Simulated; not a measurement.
**AlNH$_{2}$ClF: molecular dynamics (part 1 of 2)**

- system: AlNH$_{2}$ClF
- method: RKS r2SCANh/def2-SVP

One setting was made poor on purpose. It belongs to a series of runs on one base structure; here: dynamics from the start.

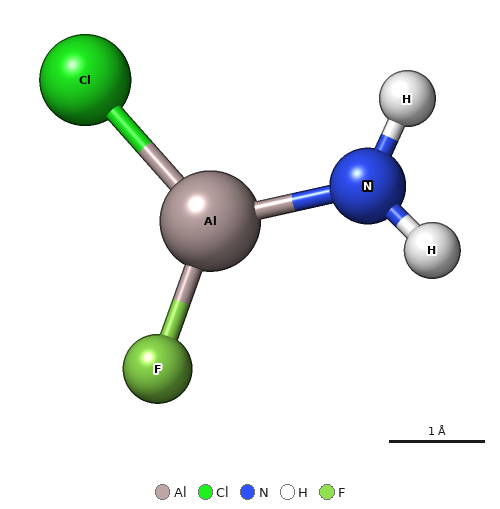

**Figure 1.** The starting structure (ball-and-stick view, seen at a tilt). Sticks mark near contacts.

## The input
```yaml
crystal:
  periodic: [false, false, false]
  atoms:
    - { symbol: Al, position_ang: [0.071257, 0.039379, -0.000185] }
    - { symbol: Cl, position_ang: [-0.013543, -0.523717, 2.006446] }
    - { symbol: "N", position_ang: [1.571444, -0.007756, -0.898136] }
    - { symbol: H, position_ang: [2.465287, -0.293822, -0.51831] }
    - { symbol: H, position_ang: [1.669827, 0.247111, -1.873235] }
    - { symbol: F, position_ang: [-1.321671, 0.538804, -0.741579] }
basis:
  gaussian: { orbitals: def2-SVP }
hamiltonian:
  xc: r2scanh
md:
  timestep: 2.0
  n_steps: 40
  ensemble: nvt_nose_hoover
  temperature: 3000.0
  initial_velocities: maxwell_boltzmann
  seed: 765936
  nose_hoover: { tau: 300.0, chain_length: 3 }
```

Hardware: 1 thread of Arm Neoverse V1, 24 GiB of memory available, shared host.

Command:
```bash
dft run input.yaml --threads 1 --pin off --max-ram 2048MiB --backend cpu --events-out ev --progress --plain --runs-dir out
```

## What the program printed
```
Engine: dft, aarch64-unknown-linux-gnu
Functional definition: r2SCANh
  parameter a = 0.1
  parameter k0 = 0.174
  parameter k1 = 0.065
  parameter a1 = 4.9479
  exchange = (1 - a)*r2scan_x(k0 = k0, k1 = k1, a1 = a1) + a*exact_x
  correlation = r2scan_c
739 factors; integrals over basis functions are off by at most 4.8e-4 eV
mean field evaluation 1: about -23343.2450 eV, gradient 6.4e1 eV
mean field evaluation 2: about -23327.1813 eV, gradient 1.0e2 eV
mean field evaluation 4: about -23350.9843 eV, gradient 6.2e0 eV
mean field evaluation 8: about -23351.0561 eV, gradient 9.0e-2 eV
mean field -23351.05616156 eV, -858.1354860229 hartree, gradient 4.0e-5 eV, S^2 0.000000; 0 other end points of the search recorded, 0 dependent functions left out
the calculation of the forces begins
reference -23351.05617115 eV, -858.1354863755 hartree; 24, 24 occupied and 50, 50 virtual orbitals, 739 factors
md step     0: t =     0.00 fs  T =  3000.0 K  F+E_penalty+E_count = -23351.05616156 eV  E_kin = 1.551120 eV  conserved = -23349.50504157 eV  (24 SCF iters)
these checks for a lower state are left out or cut short: starts, cluster_reference, orbital_swaps, neighbouring_geometries, increment
739 factors; integrals over basis functions are off by at most 5.0e-4 eV
mean field evaluation 16: about -23350.4406 eV, gradient 9.3e0 eV
mean field -23350.67582625 eV, -858.1215089581 hartree, gradient 1.1e-5 eV, S^2 0.000000; 0 other end points of the search recorded, 0 dependent functions left out
[... from here on the field's lines of each further geometry are left out, up to the last ...]
md step     1: t =     2.00 fs  T =  2748.1 K  F+E_penalty+E_count = -23350.67582625 eV  E_kin = 1.420878 eV  conserved = -23349.25494970 eV  (27 SCF iters)
md step     2: t =     4.00 fs  T =  2499.2 K  F+E_penalty+E_count = -23350.55277013 eV  E_kin = 1.292211 eV  conserved = -23349.26057117 eV  (28 SCF iters)
md step     3: t =     6.00 fs  T =  1531.5 K  F+E_penalty+E_count = -23349.98097045 eV  E_kin = 0.791850 eV  conserved = -23349.18915819 eV  (29 SCF iters)
md step     4: t =     8.00 fs  T =  1944.5 K  F+E_penalty+E_count = -23350.29635068 eV  E_kin = 1.005403 eV  conserved = -23349.29104418 eV  (28 SCF iters)
md step     5: t =    10.00 fs  T =  1390.7 K  F+E_penalty+E_count = -23349.76063012 eV  E_kin = 0.719056 eV  conserved = -23349.04175476 eV  (28 SCF iters)
md step     6: t =    12.00 fs  T =  1678.7 K  F+E_penalty+E_count = -23350.09965959 eV  E_kin = 0.867970 eV  conserved = -23349.23198491 eV  (28 SCF iters)
md step     7: t =    14.00 fs  T =   985.1 K  F+E_penalty+E_count = -23349.65113153 eV  E_kin = 0.509318 eV  conserved = -23349.14223519 eV  (29 SCF iters)
md step     8: t =    16.00 fs  T =  1597.8 K  F+E_penalty+E_count = -23350.04479400 eV  E_kin = 0.826101 eV  conserved = -23349.21927758 eV  (28 SCF iters)
md step     9: t =    18.00 fs  T =  1266.8 K  F+E_penalty+E_count = -23349.78590646 eV  E_kin = 0.655011 eV  conserved = -23349.13169128 eV  (29 SCF iters)
md step    10: t =    20.00 fs  T =  1670.7 K  F+E_penalty+E_count = -23350.30367516 eV  E_kin = 0.863835 eV  conserved = -23349.44089222 eV  (29 SCF iters)
md step    11: t =    22.00 fs  T =  1069.9 K  F+E_penalty+E_count = -23349.88189219 eV  E_kin = 0.553189 eV  conserved = -23349.33002220 eV  (28 SCF iters)
md step    12: t =    24.00 fs  T =  1250.5 K  F+E_penalty+E_count = -23350.01407935 eV  E_kin = 0.646546 eV  conserved = -23349.36911193 eV  (28 SCF iters)
md step    13: t =    26.00 fs  T =  1054.5 K  F+E_penalty+E_count = -23349.95744815 eV  E_kin = 0.545237 eV  conserved = -23349.41407954 eV  (28 SCF iters)
md step    14: t =    28.00 fs  T =  1107.3 K  F+E_penalty+E_count = -23350.07975699 eV  E_kin = 0.572534 eV  conserved = -23349.50939578 eV  (28 SCF iters)
md step    15: t =    30.00 fs  T =  1178.6 K  F+E_penalty+E_count = -23350.05242333 eV  E_kin = 0.609372 eV  conserved = -23349.44557861 eV  (29 SCF iters)
md step    16: t =    32.00 fs  T =  1178.4 K  F+E_penalty+E_count = -23350.04098406 eV  E_kin = 0.609260 eV  conserved = -23349.43465026 eV  (28 SCF iters)
md step    17: t =    34.00 fs  T =  1383.4 K  F+E_penalty+E_count = -23350.23124743 eV  E_kin = 0.715276 eV  conserved = -23349.51936753 eV  (27 SCF iters)
md step    18: t =    36.00 fs  T =  1096.5 K  F+E_penalty+E_count = -23349.92072435 eV  E_kin = 0.566939 eV  conserved = -23349.35766686 eV  (28 SCF iters)
md step    19: t =    38.00 fs  T =  1212.6 K  F+E_penalty+E_count = -23350.00969852 eV  E_kin = 0.626950 eV  conserved = -23349.38711627 eV  (28 SCF iters)
md step    20: t =    40.00 fs  T =   827.1 K  F+E_penalty+E_count = -23349.75554178 eV  E_kin = 0.427627 eV  conserved = -23349.33274004 eV  (29 SCF iters)
md step    21: t =    42.00 fs  T =  1256.8 K  F+E_penalty+E_count = -23350.02835071 eV  E_kin = 0.649796 eV  conserved = -23349.38388298 eV  (28 SCF iters)
md step    22: t =    44.00 fs  T =  1134.0 K  F+E_penalty+E_count = -23349.94534643 eV  E_kin = 0.586323 eV  conserved = -23349.36496072 eV  (28 SCF iters)
md step    23: t =    46.00 fs  T =  1282.9 K  F+E_penalty+E_count = -23350.16105891 eV  E_kin = 0.663324 eV  conserved = -23349.50432352 eV  (28 SCF iters)
md step    24: t =    48.00 fs  T =  1228.4 K  F+E_penalty+E_count = -23350.06771089 eV  E_kin = 0.635134 eV  conserved = -23349.43987583 eV  (28 SCF iters)
md step    25: t =    50.00 fs  T =  1484.4 K  F+E_penalty+E_count = -23350.19645230 eV  E_kin = 0.767491 eV  conserved = -23349.43706587 eV  (28 SCF iters)
md step    26: t =    52.00 fs  T =  2028.2 K  F+E_penalty+E_count = -23350.55881916 eV  E_kin = 1.048642 eV  conserved = -23349.51936592 eV  (28 SCF iters)
md step    27: t =    54.00 fs  T =  2011.1 K  F+E_penalty+E_count = -23350.43639453 eV  E_kin = 1.039839 eV  conserved = -23349.40702217 eV  (27 SCF iters)
md step    28: t =    56.00 fs  T =  1915.8 K  F+E_penalty+E_count = -23350.41691188 eV  E_kin = 0.990525 eV  conserved = -23349.43812776 eV  (28 SCF iters)
md step    29: t =    58.00 fs  T =  1419.9 K  F+E_penalty+E_count = -23350.09779707 eV  E_kin = 0.734132 eV  conserved = -23349.37651766 eV  (28 SCF iters)
md step    30: t =    60.00 fs  T =  1676.6 K  F+E_penalty+E_count = -23350.31562828 eV  E_kin = 0.866892 eV  conserved = -23349.46265921 eV  (28 SCF iters)
md step    31: t =    62.00 fs  T =  1332.5 K  F+E_penalty+E_count = -23349.94776962 eV  E_kin = 0.688933 eV  conserved = -23349.27383114 eV  (28 SCF iters)
md step    32: t =    64.00 fs  T =  1607.9 K  F+E_penalty+E_count = -23350.21092266 eV  E_kin = 0.831329 eV  conserved = -23349.39567526 eV  (28 SCF iters)
md step    33: t =    66.00 fs  T =  1208.7 K  F+E_penalty+E_count = -23349.93683338 eV  E_kin = 0.624943 eV  conserved = -23349.32904419 eV  (28 SCF iters)
md step    34: t =    68.00 fs  T =  1565.7 K  F+E_penalty+E_count = -23350.19001074 eV  E_kin = 0.809513 eV  conserved = -23349.39874682 eV  (28 SCF iters)
md step    35: t =    70.00 fs  T =  1501.9 K  F+E_penalty+E_count = -23349.97260094 eV  E_kin = 0.776547 eV  conserved = -23349.21555038 eV  (29 SCF iters)
md step    36: t =    72.00 fs  T =  2129.5 K  F+E_penalty+E_count = -23350.39823768 eV  E_kin = 1.101020 eV  conserved = -23349.31823338 eV  (28 SCF iters)
md step    37: t =    74.00 fs  T =  1937.1 K  F+E_penalty+E_count = -23350.27615069 eV  E_kin = 1.001568 eV  conserved = -23349.29733119 eV  (26 SCF iters)
md step    38: t =    76.00 fs  T =  2258.6 K  F+E_penalty+E_count = -23350.48747410 eV  E_kin = 1.167766 eV  conserved = -23349.34428045 eV  (28 SCF iters)
md step    39: t =    78.00 fs  T =  2206.3 K  F+E_penalty+E_count = -23350.28578013 eV  E_kin = 1.140765 eV  conserved = -23349.17155757 eV  (28 SCF iters)
the calculation of the forces begins
reference -23350.64147540 eV, -858.1202465878 hartree; 24, 24 occupied and 50, 50 virtual orbitals, 739 factors
739 factors; integrals over basis functions are off by at most 4.5e-4 eV
mean field -23350.64146573 eV, -858.1202462325 hartree, gradient 1.0e-5 eV, S^2 0.000000; 1 other end points of the search recorded, 0 dependent functions left out
the calculation of the forces begins
reference -23350.64147540 eV, -858.1202465878 hartree; 24, 24 occupied and 50, 50 virtual orbitals, 739 factors
md step    40: t =    80.00 fs  T =  2559.9 K  F+E_penalty+E_count = -23350.64146573 eV  E_kin = 1.323561 eV  conserved = -23349.34658027 eV  (26 SCF iters)
```

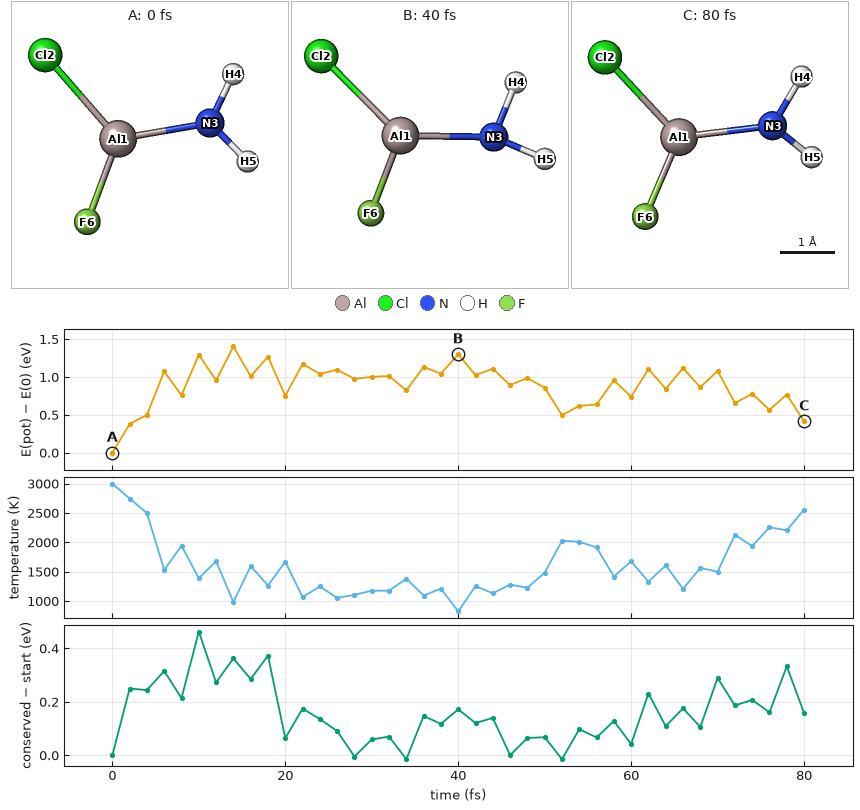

**Figure 2.** Frames of the molecular dynamics (ball-and-stick, seen on its broad side) above the curves, on which the letters mark them. The trajectory kept here has 41 frames over 80 fs. The temperature starts at 3000 K, ranges from 827 to 3000 K and averages 1646 K over the second half. The potential energy ends 0.415 eV above its first value. The conserved quantity stays within 0.48 eV. After an unweighted best fit of the last frame on the first, the root-mean-square displacement is 0.17 Å.

```
Total energy: -23350.64147540 eV, -858.1202465878 hartree
Atom 0 at     0.122457     0.165675     0.061628 Å, force     1.420620    -0.891434    -1.462228 eV/Å
Atom 1 at    -0.056612    -0.527674     1.969079 Å, force     0.142039    -0.162992     1.016118 eV/Å
Atom 2 at     1.550909    -0.113054    -1.009626 Å, force     1.435240    -1.451934     2.760616 eV/Å
Atom 3 at     2.512744    -0.508868    -0.737906 Å, force    -2.222963     0.579792     0.083540 eV/Å
Atom 4 at     1.805136     0.413131    -1.787913 Å, force    -0.109604     1.349699    -1.988737 eV/Å
Atom 5 at    -1.308578     0.447056    -0.670318 Å, force    -0.665332     0.576870    -0.409309 eV/Å
Dipole moment:     0.586114     0.246329    -0.139745 e Å
```

## Trajectory as extended XYZ (Å, eV, eV/Å), 31 of the 41 frames kept, from step=0 to step=40
```
6
Properties=species:S:1:pos:R:3:forces:R:3 step=0 time_fs=0.0 energy=-23351.05616 temperature=3000.0
Al    0.0713    0.0394   -0.0002   -0.0074   0.0030  -0.0026
Cl   -0.0135   -0.5237    2.0064    0.0049  -0.0002   0.0023
N     1.5714   -0.0078   -0.8981    0.0004  -0.0011   0.0024
H     2.4653   -0.2938   -0.5183   -0.0019  -0.0030   0.0005
H     1.6698    0.2471   -1.8732    0.0017   0.0034  -0.0008
F    -1.3217    0.5388   -0.7416    0.0023  -0.0021  -0.0017
6
Properties=species:S:1:pos:R:3:forces:R:3 step=1 time_fs=2.0 energy=-23350.67583 temperature=2748.1
Al    0.0573    0.0193   -0.0115    1.5057  -0.3875   0.8136
Cl   -0.0165   -0.5167    2.0034   -0.0610  -0.0441   0.0340
N     1.5852   -0.0123   -0.8861   -7.0752   1.2036  -2.7063
H     2.4475   -0.1181   -0.6153    6.2258  -0.8361   1.9231
H     1.5010    0.3140   -1.8598    0.4392  -0.2753   0.6024
F    -1.2965    0.5447   -0.7242   -1.0345   0.3395  -0.6667
6
Properties=species:S:1:pos:R:3:forces:R:3 step=3 time_fs=6.0 energy=-23349.98097 temperature=1531.5
Al    0.0376   -0.0232   -0.0293    3.6183  -1.1015   2.4596
Cl   -0.0227   -0.5029    1.9975   -0.1585  -0.1689   0.1450
N     1.5795   -0.0128   -0.8781    3.2325   1.0981  -0.1653
H     2.7480    0.1637   -0.6946   -5.1298  -0.7436  -0.7987
H     1.2374    0.4129   -1.7621    1.3282  -0.1840   0.1118
F    -1.2547    0.5595   -0.6949   -2.8907   1.0999  -1.7524
6
Properties=species:S:1:pos:R:3:forces:R:3 step=4 time_fs=8.0 energy=-23350.29635 temperature=1944.5
Al    0.0348   -0.0465   -0.0334    4.0524  -1.1896   2.5722
Cl   -0.0261   -0.4963    1.9947   -0.1849  -0.2406   0.2316
N     1.5885   -0.0092   -0.8750    1.0188   0.9998  -0.2841
H     2.6315    0.2733   -0.7811   -2.8343  -0.8582  -0.0658
H     1.1767    0.4484   -1.6965    1.0559   0.0524  -0.5583
F    -1.2418    0.5699   -0.6851   -3.1080   1.2361  -1.8956
6
Properties=species:S:1:pos:R:3:forces:R:3 step=5 time_fs=10.0 energy=-23349.76063 temperature=1390.7
Al    0.0379   -0.0716   -0.0337    3.8514  -0.9115   2.1390
Cl   -0.0296   -0.4899    1.9922   -0.1922  -0.3211   0.3445
N     1.6004   -0.0028   -0.8727  -10.3032  -3.0570  -0.7198
H     2.4064    0.3501   -0.8701    8.9995   3.2622   0.7877
H     1.1564    0.4858   -1.6524    0.3424  -0.0301  -0.8576
F    -1.2353    0.5827   -0.6791   -2.6979   1.0575  -1.6937
6
Properties=species:S:1:pos:R:3:forces:R:3 step=7 time_fs=14.0 energy=-23349.65113 temperature=985.1
Al    0.0585   -0.1247   -0.0259    1.0254   0.5320   1.1376
Cl   -0.0373   -0.4782    1.9885   -0.1778  -0.5015   0.7541
N     1.5722   -0.0004   -0.8759    3.5817   3.8778  -2.2761
H     2.5614    0.6757   -0.9470   -3.6466  -3.2282   1.2192
H     1.1427    0.5486   -1.6582    0.1499  -0.7220  -0.1249
F    -1.2369    0.6141   -0.6766   -0.9327   0.0418  -0.7098
6
Properties=species:S:1:pos:R:3:forces:R:3 step=8 time_fs=16.0 energy=-23350.04479 temperature=1597.8
Al    0.0721   -0.1506   -0.0192    0.0029   1.2419   0.3395
Cl   -0.0415   -0.4732    1.9878   -0.1598  -0.5694   0.9737
N     1.5704    0.0147   -0.8857    2.1948   3.1667  -2.1802
H     2.4573    0.6762   -0.9182   -2.0376  -2.4796   1.1420
H     1.1420    0.5474   -1.6801    0.0168  -0.8193  -0.0484
F    -1.2416    0.6304   -0.6780   -0.0170  -0.5402  -0.2266
```

Time and hardware: the r2SCANh/def2-SVP dynamics run behind this (6 atoms in its input) took 3.1 min on one thread of Arm Neoverse V1. The machine was shared, so the time is rough. The program was a development build.
